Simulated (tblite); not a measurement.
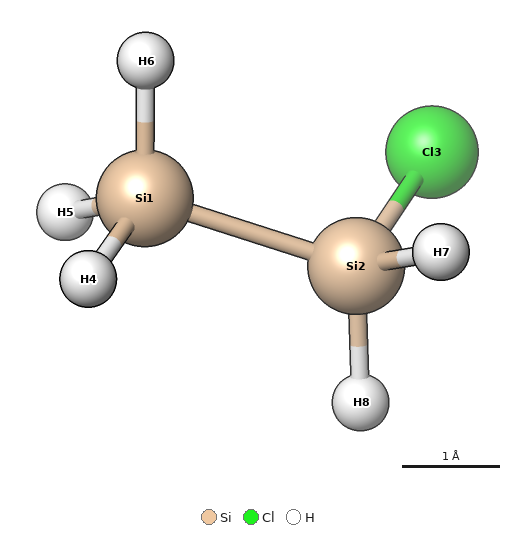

The structure as given in the input (ball-and-stick view, seen at a tilt; atoms are numbered from 1 in the order of the input). Bond lengths as drawn: Cl–Si 2.06 Å, H–Si 1.48 to 1.49 Å and Si–Si 2.34 Å.

Property calculation, with input and output: Si2H5Cl (charge +1)

The run: property calculation of Si2H5Cl, charge +1, multiplicity 2. Method and program: GFN1-xTB, R-SCC (tblite 0.8.0).

The geometry is that of the parent species in another charge or spin state. The geometry comes from this level: PBE0-D4/def2-TZVP.

### Input file (calc.py)
```python
import json
import numpy as np
from tblite.interface import Calculator

symbols = ["Si", "Si", "Cl", "H", "H", "H", "H", "H"]
numbers = np.array([14, 14, 17, 1, 1, 1, 1, 1])
positions = np.array([
    [-0.706500, 0.881800, -0.390300],
    [0.573400, -0.938800, 0.325900],
    [2.431600, -0.252900, 0.908000],
    [-2.053000, 0.410100, -0.813000],
    [-0.034300, 1.540700, -1.540000],
    [-0.854500, 1.855700, 0.722100],
    [-0.041800, -1.622800, 1.491400],
    [0.777200, -1.930900, -0.759900],
]) / 0.5291772  # angstrom to bohr

def energy(solvent=None):
    calculator = Calculator("GFN1-xTB", numbers, positions, charge=1, uhf=1)
    calculator.set("verbosity", 0)
    if solvent:
        calculator.add("gbsa-solvation", solvent)
    return calculator.singlepoint()

result = energy()
solvents = ["acetonitrile", "acetone", "benzene", "thf", "toluene", "dmso", "cs2", "ch2cl2"]
runs = [energy(s) for s in solvents]
print(f"gas phase: E = {result.get('energy'):.8f} Eh, dipole {np.linalg.norm(result.get('dipole')) * 2.541746:.3f} D")
print("solvent          dG(solv)/eV   dipole/D")
for s, x in zip(solvents, runs):
    print(f"{s:<14} {(x.get('energy') - result.get('energy')) * 27.211386:12.4f} {np.linalg.norm(x.get('dipole')) * 2.541746:12.3f}")
out = {k: np.asarray(result.get(k)).tolist() for k in ("energy", "gradient", "charges", "dipole", "orbital-energies", "orbital-occupations")}
out.update(symbols=symbols, positions=(positions * 0.529177210903).tolist(), state_energies=[float(x.get("energy")) for x in runs], state_dipoles=[float(np.linalg.norm(x.get("dipole"))) for x in runs])
json.dump(out, open("results.json", "w"))
```

Command:
```bash
python calc.py
```

### The program's output
```
gas phase: E = -10.21704749 Eh, dipole 0.745 D
solvent          dG(solv)/eV   dipole/D
acetonitrile        -2.1563        1.021
acetone             -2.1408        1.039
benzene             -1.8687        0.921
thf                 -1.9605        0.959
toluene             -1.8687        0.921
dmso                -2.1683        1.024
cs2                 -1.5895        0.943
ch2cl2              -1.9700        0.948
```

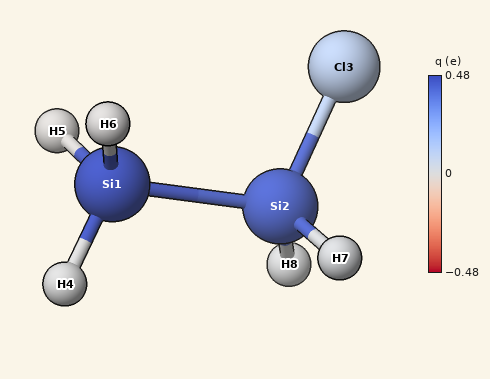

Mulliken charges, as the colour of each atom (ball-and-stick view, seen at a tilt; atoms are numbered from 1 in the order of the input). By element: Si +0.43 to +0.46, Cl +0.10 and H 0.00 to +0.01 e.

### Key numbers

- outcome: converged
- total energy: −10.217047 hartree
- basis functions: 37
- largest force: 2.645 eV/Å
- hardware: 1 thread of Intel Xeon (Granite Rapids), 64 GiB of memory available, shared host
- peak memory: 0.11 GiB

Cost: the tblite run behind this (8 atoms in its input) took 0.14 s on one thread of Intel Xeon 6975P-C (Granite Rapids). The machine was shared with other jobs.
